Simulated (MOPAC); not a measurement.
**PM6-DH2 (COSMO ethanol) run of C2H8Ge2S (SMILES [GeH3][GeH]1[CH2]C[S]1)**

Aim: the vertical ionisation energy of C2H8Ge2S at PM6-DH2 (COSMO ethanol), from 2 runs. 

Program for the calculation: MOPAC 23.2.5.

4 further runs of the same task are left out: 4 set aside as unsound or not needed.

## Step 1: Starting point

C2H8Ge2S: 13 atoms, total charge 0, spin state singlet. SMILES: `[GeH3][GeH]1[CH2]C[S]1`. Geometry: a GFN2-xTB relaxation, a rough one for these elements and not checked as a minimum.

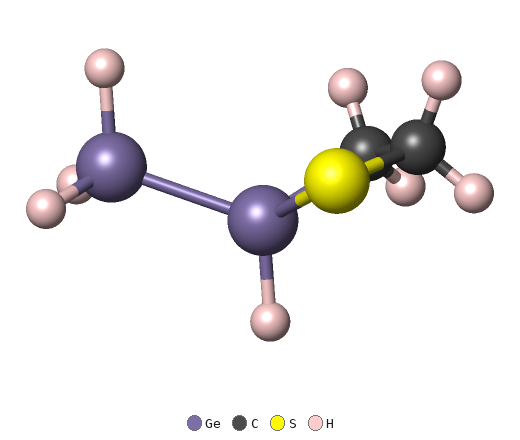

The structure, seen from a chosen angle (germanium purple, carbon dark grey, sulfur yellow, hydrogen pink).

## Step 2: The charge distribution at PM6-DH2 (COSMO ethanol)

calc.mop reads:

```
PM6-DH2 PI EPS=24.9 SUPER BONDS BONDS 1SCF THREADS=1 AUX(PRECISION=6)
C2H8Ge2S charge 0

Ge    0.000000  0    0.000000  0    0.000000  0   0   0   0
Ge    2.423819  1    0.000000  0    0.000000  0   1   0   0
C     2.003582  1  121.522530  1    0.000000  0   2   1   0
C     1.529285  1   95.349010  1  125.746220  1   3   2   1
S     1.843003  1  104.868580  1  -12.160670  1   4   3   2
H     1.497942  1  113.894720  1 -163.292250  1   1   2   3
H     1.499287  1  106.319060  1 -123.842790  1   1   6   2
H     1.500996  1  106.106850  1 -112.446060  1   1   6   7
H     1.543154  1  111.942640  1  -98.262260  1   2   3   4
H     1.089597  1  112.508680  1 -134.879610  1   3   4   5
H     1.091010  1  108.047720  1  122.983970  1   3  10   4
H     1.088728  1  114.021040  1  106.476690  1   4   3  10
H     1.088840  1  108.909600  1  126.405480  1   4  12   3
```

Launch:

```bash
$ mopac calc.mop
```

calc.out:

```text
MOPAC v23.2.5
PM6-DH2 CALCULATION RESULTS
[...]
           Empirical Formula: C2 H8 Ge2 S  =    13 atoms
      MOLECULAR POINT GROUP   :   C1
[...]
          *                 WARNING                   *
          *                                           *
[...]
          *              END OF WARNING               *
          *                                           *
[...]
     SCF FIELD WAS ACHIEVED
[...]
          FINAL HEAT OF FORMATION =         16.09440 KCAL/MOL =      67.33897 KJ/MOL
          VAN DER WAALS AREA      =        163.50 SQUARE ANGSTROMS
          DIELECTRIC ENERGY       =         -0.36378 EV
          COSMO AREA              =        163.50 SQUARE ANGSTROMS
          COSMO VOLUME            =        164.22 CUBIC ANGSTROMS
          IONIZATION POTENTIAL    =          9.269663 EV
          HOMO LUMO ENERGIES (EV) =         -9.270 -0.851
          NO. OF FILLED LEVELS    =         15
          MOLECULAR WEIGHT        =        209.3252         POINT GROUP:  C1
[...]
                             CARTESIAN COORDINATES
   1   Ge        0.000000000     0.000000000     0.000000000
   2   Ge        2.423819000     0.000000000     0.000000000
   3    C        3.471359394     1.707922701     0.000000000
   4    C        4.304147123     1.364381833     1.235781891
   5    S        3.476455259    -0.110109914     1.968898745
   6    H       -0.606752392    -1.311737646     0.393733561
   7    H       -0.562013759     1.023372510     0.940590638
   8    H       -0.563089085     0.330293801    -1.351601154
   9    H        2.999904335    -1.029803139    -0.994462392
  10    H        4.088088746     1.919529272    -0.872977198
  11    H        2.836406371     2.575904280     0.183699367
  12    H        4.332826121     2.154279267     1.984492928
  13    H        5.324509413     1.080924937     0.982630689
[...]
              NET ATOMIC CHARGES AND DIPOLE CONTRIBUTIONS
  ATOM NO.   TYPE          CHARGE      No. of ELECS.   s-Pop       p-Pop       d-Pop
    1         Ge          -0.546564        4.5466     1.22013     3.32644
    2         Ge           0.417652        3.5823     1.21124     2.37110
    3          C          -0.435246        4.4352     1.10859     3.32665
    4          C          -0.159168        4.1592     1.09941     3.05975
    5          S          -0.498624        6.4986     1.94533     4.46049     0.09281
    6          H           0.153341        0.8467     0.84666
    7          H           0.152352        0.8476     0.84765
    8          H           0.154897        0.8451     0.84510
    9          H           0.091696        0.9083     0.90830
   10          H           0.177055        0.8229     0.82294
   11          H           0.172481        0.8275     0.82752
   12          H           0.159157        0.8408     0.84084
[...]
 DIPOLE           X         Y         Z       TOTAL
 POINT-CHG.    -0.712     1.474    -4.439     4.731
 HYBRID        -0.103     0.020     0.702     0.710
 SUM           -0.814     1.495    -3.737     4.106
[...]
 * JOB ENDED NORMALLY *
[...]
```

It took 0.06 s on 1 thread of Arm Neoverse N1, shared host.

Atomic charges (e):

```
atom  program's own
 Ge1         -0.547
 Ge2         +0.418
  C3         -0.435
  C4         -0.159
  S5         -0.499
  H6         +0.153
  H7         +0.152
  H8         +0.155
  H9         +0.092
 H10         +0.177
 H11         +0.172
 H12         +0.159
 H13         +0.161
```

## Step 3: The doublet cation at the same level

Edit calc.mop of step 2 so:

```diff
@@ -1,3 +1,3 @@
-PM6-DH2 PI EPS=24.9 SUPER BONDS BONDS 1SCF THREADS=1 AUX(PRECISION=6)
-C2H8Ge2S charge 0
+pm6-dh2 super 1scf bonds pi bonds doublet charge=1 eps=24.9 aux(precision=6) threads=1
+properties of C2H8Ge2S
```

Launch:

```bash
$ mopac calc.mop
```

calc.out, shortened:

```text
MOPAC v23.2.5
PM6-DH2 CALCULATION RESULTS
[...]
           Empirical Formula: C2 H8 Ge2 S  =    13 atoms
      MOLECULAR POINT GROUP   :   C1
[...]
          *                 WARNING                   *
          *                                           *
[...]
     SCF FIELD WAS ACHIEVED
[...]
          FINAL HEAT OF FORMATION =        163.75816 KCAL/MOL =     685.16414 KJ/MOL
          VAN DER WAALS AREA      =        163.50 SQUARE ANGSTROMS
          DIELECTRIC ENERGY       =         -2.18519 EV
          COSMO AREA              =        163.50 SQUARE ANGSTROMS
          COSMO VOLUME            =        164.22 CUBIC ANGSTROMS
          IONIZATION POTENTIAL    =         10.553166 EV
          ALPHA SOMO LUMO (EV)    =        -10.553 -1.857
          BETA  SOMO LUMO (EV)    =        -10.585 -3.435
          NO. OF ALPHA ELECTRONS  =         15
          NO. OF BETA  ELECTRONS  =         14
          MOLECULAR WEIGHT        =        209.3252         POINT GROUP:  C1
[...]
                             CARTESIAN COORDINATES
   1   Ge        0.000000000     0.000000000     0.000000000
   2   Ge        2.423819000     0.000000000     0.000000000
[...]
              NET ATOMIC CHARGES AND DIPOLE CONTRIBUTIONS
  ATOM NO.   TYPE          CHARGE      No. of ELECS.   s-Pop       p-Pop       d-Pop
    1         Ge          -0.419194        4.4192     1.20946     3.20973
    2         Ge           0.448455        3.5515     1.22733     2.32422
    3          C          -0.453932        4.4539     1.11343     3.34050
    4          C          -0.292364        4.2924     1.11920     3.17317
    5          S           0.367203        5.6328     1.92625     3.56444     0.14211
    6          H           0.140362        0.8596     0.85964
    7          H           0.137594        0.8624     0.86241
    8          H           0.145715        0.8543     0.85429
    9          H           0.113005        0.8870     0.88699
   10          H           0.196738        0.8033     0.80326
   11          H           0.189869        0.8101     0.81013
   12          H           0.211422        0.7886     0.78858
[...]
 DIPOLE           X         Y         Z       TOTAL
 POINT-CHG.     5.394     0.176     1.693     5.657
 HYBRID         0.310     0.015     0.824     0.880
 SUM            5.705     0.191     2.517     6.238
[...]
                    (S**2)  =    0.761454
[...]
 * JOB ENDED NORMALLY *
[...]
```

Wall time 0.06 s (1 thread of Arm Neoverse N1, shared host).

Atomic charges (e):

```
atom  program's own
 Ge1         -0.419
 Ge2         +0.448
  C3         -0.454
  C4         -0.292
  S5         +0.367
  H6         +0.140
  H7         +0.138
  H8         +0.146
  H9         +0.113
 H10         +0.197
 H11         +0.190
 H12         +0.211
 H13         +0.215
```

## Step 4: Outcome

Level: PM6-DH2 (COSMO ethanol).

```
                                          quantity           value
                   singlet C2H8Ge2S: dipole moment          4.11 D
                     singlet C2H8Ge2S: HOMO energy        -9.27 eV
                     singlet C2H8Ge2S: LUMO energy        -0.85 eV
                   singlet C2H8Ge2S: HOMO–LUMO gap         8.42 eV
               singlet C2H8Ge2S: heat of formation   16.1 kcal/mol
        doublet cation: HOMO energy (over α and β)       -10.55 eV
        doublet cation: LUMO energy (over α and β)        -3.44 eV
                 doublet cation: heat of formation  163.8 kcal/mol
                              doublet cation: ⟨S²⟩           0.761
vertical ionisation energy (to the doublet cation)        6.403 eV
```

**Reading.** Removing an electron at fixed nuclei costs 6.40 eV (618 kJ/mol). The continuum is in equilibrium with both charges, so this lies below a true vertical value in solution, where the slow polarisation stays frozen.
